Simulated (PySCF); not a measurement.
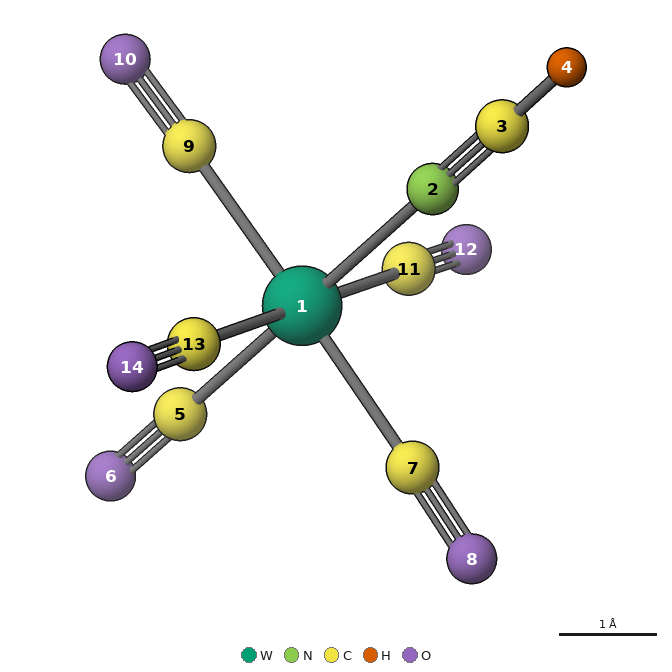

The view is orthographic, and the bar gives the scale. Charge 0, singlet. The computed structure is the end point of a PBE0-D3(BJ)/def2-SVP optimisation. No frequency run is at hand to confirm it as a minimum.

Give an XYZ file in the frame of the picture: x to the right, y up, z towards the viewer, origin at the mean of the atomic positions.

```xyz
14
C6HNO5W
W   -0.20  -0.18  -0.17
N    1.16   1.03   1.00
C    1.88   1.68   1.62
H    2.55   2.30   2.21
C   -1.46  -1.30  -1.26
O   -2.18  -1.95  -1.89
C    0.95  -1.86   0.20
O    1.56  -2.80   0.39
C   -1.37   1.48  -0.56
O   -2.03   2.38  -0.79
C    0.91   0.20  -1.87
O    1.51   0.41  -2.83
C   -1.32  -0.58   1.52
O   -1.96  -0.81   2.44
```

Time and hardware: the PBE0-D3(BJ)/def2-SVP geometry optimisation behind this (14 atoms in its input) needed 2.3 min of wall time on one thread of AMD EPYC 9R45, with a peak memory of 1.2 GiB. The host was shared, so the time is rough.
